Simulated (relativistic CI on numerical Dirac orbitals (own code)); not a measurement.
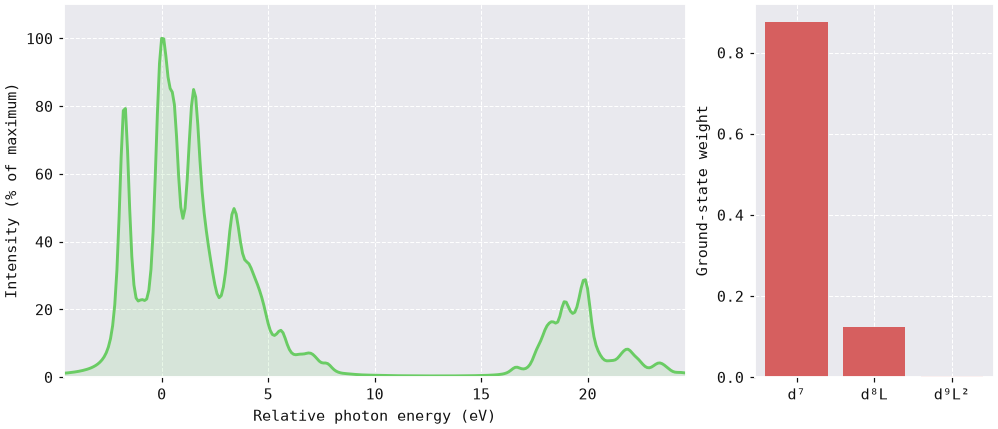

L₂,₃ X-ray absorption of nominal Ni³⁺ (d⁷) with Δ = 2.5, U_dd = 6.9, U_pd = 10.2, 10Dq = 1.55 (ligand 1.2), V(eg) = 1.25, V(t2g) = −0.63 eV, final-state hopping scaled by 1. Charge-transfer multiplet model of a cubic metal–ligand cluster, up to 2 ligand holes (L), atomic integrals computed for Dirac–Coulomb–Breit ions and scaled by 0.9, 20 K, Voigt broadening (Lorentzian 0.4 eV, Gaussian 0.3 eV). Energies are counted from the highest peak in the lower part of the range.

What does the figure show?

Answer. The main maxima lie at −1.7 eV (79), 0.0 eV (100), 1.5 eV (85), 3.4 eV (50), 5.6 eV (14), 18.9 eV (22), 19.9 eV (29) and 21.9 eV (8), heights in % of the largest. The features below about 13 eV belong to the L₃ edge, those above mostly to the L₂ edge. The ground state is 87 % d⁷ and 12 % d⁸L, with 7.13 d electrons and S = 1.50.
